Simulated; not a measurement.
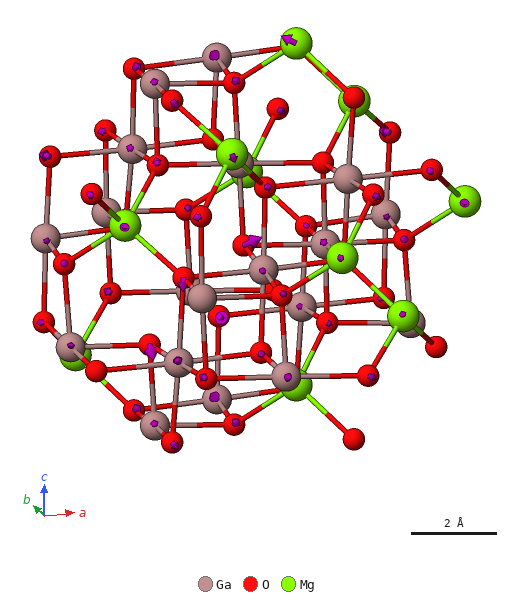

A relaxation of a defect cell of composition Ga16O32Mg7 (cell charge −1). The starting structure is drawn; purple arrows show the displacements, magnified 5 times.

The picture is a ball-and-stick view of the atoms within 5.8 Å of the atom that moves most (axes of the cell of the calculation), seen slightly off an axis.

The calculation used DFT, PBEsol, PAW, plane waves. Settings: plane-wave cutoff 420 eV; k-point mesh 1 × 1 × 1; mesh shifted by (0.25, 0.25, 0.25); collinear spin; atoms relaxed in a fixed cell; force threshold 0.03 eV/Å; at most 80 steps.

What happened in the run?

Answer. The energy falls by 0.903 eV per cell of the calculation in 4 geometry steps. The largest force component goes from 1.2 to 0.025 eV/Å. The largest move is that of an O atom, 0.11 Å roughly along [1 −1 1]. By element the largest moves are O 0.11 Å, Mg 0.08 Å, Ga 0.07 Å. The cell stays as it was. Near-neighbour distances that change, for instance: Ga–O 2.043 → 1.930 Å, Ga–O 2.046 → 1.948 Å, Ga–O 2.014 → 1.927 Å, Ga–O 2.083 → 1.998 Å. Among the angles between lasting bonds that change: O–Ga–O 93.7° → 98.3°, Ga–O–Ga 93.5° → 98.1°, Ga–O–Ga 94.2° → 98.6°.

Limits of the set-up: the periodic images lie only 8.4 Å apart, so the values are limited by the cell's size; the cell is charged, on a uniform background, and energies carry no finite-size correction.

Timing: the PBEsol relaxation behind this (55 atoms in its input) took 5.1 s on one NVIDIA GB200 GPU, with 8 threads of Arm Neoverse V2. The command was `dft run in.yaml --threads 8 --pin off --max-ram 118750MiB --runs-dir r --events-out ev --progress --plain --backend cuda --devices 0, --max-vram 170GiB`. The host was shared with other jobs. The program was a development build.
